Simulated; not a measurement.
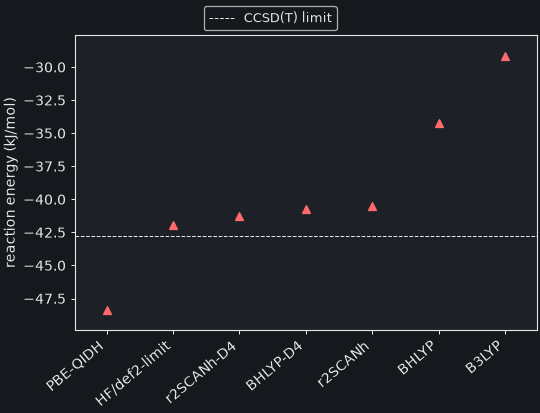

Electronic reaction energy of HfH₄O₄ ([OH][Hf]([OH])([OH])[OH]) + HI (I) → HfH₃O₃I ([OH][Hf]([OH])([OH])[I]) + H₂O (O) (SMILES in brackets) at several levels (functionals in def2-TZVPP unless a basis is named), isolated molecules at PBE0-D4 triple-zeta geometries, minima by their frequencies, no zero-point or thermal terms. The line is frozen-core CCSD(T) at the basis limit (MP2 extrapolated from triple and quadruple zeta, plus CCSD(T) less MP2 in a smaller set). PBE-QIDH holds a correlation term that converges slowly with the basis, so part of the distance to the limit is basis error. No dispersion term is added to PBE-QIDH, r2SCANh, BHLYP and B3LYP. Core potentials past Kr.

**Which level comes closest to the line (CCSD(T) limit), and which misses most?**

Closest HF/def2-limit (−42.0 kJ/mol), against −42.8 kJ/mol; farthest B3LYP (−29.1 kJ/mol).

**What do zero-point energy and temperature add?**

Zero-point change 14.6 kJ/mol; at 298.15 K and 1 bar the CCSD(T) limit plus thermal terms gives an enthalpy of reaction of −29.7 and a free energy of −22.6 kJ/mol (harmonic PBE0-D4 modes, ideal gas).

Caveats: outer-core shells are correlated without core-valence functions, which makes the correlated values less sure; spin-orbit coupling is left out, and with I and Hf it can shift these values.
